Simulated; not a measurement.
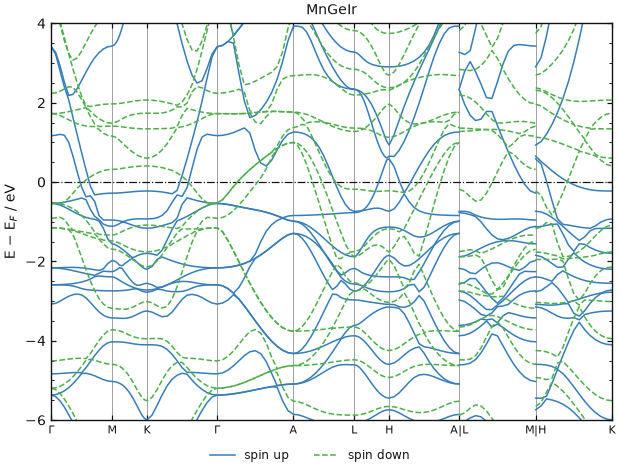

Band structure. Energies are counted from the Fermi level.

> What lattice type does the k path imply?

A hexagonal (primitive) lattice: the path Γ–M–K–Γ–A–L–H–A|L–M|H–K runs through the special points of its Brillouin zone.

Calculation on MnGeIr, space group P-6m2 (No. 187), 3 atoms in the cell.

Computed with an electronic-structure code: DFT PBE, scalar-relativistic, plane waves, PAW, spin-polarised, 12×12×16 k mesh, 420 eV cutoff.

> Does this material conduct, going by its bands?

A metal: 2 spin-up and 3 spin-down bands cross the Fermi level along this path.

The structure is an invented one, so it need not be a known or stable phase. Spin-orbit coupling is left out, which matters for Ir.

A run of the calculation behind this (3 atoms in its input, 2 SCF iterations) took 2.3 min of wall time on one thread of Arm Neoverse V1, with a peak memory of 0.63 GiB. The host was shared, and the program was a development build.
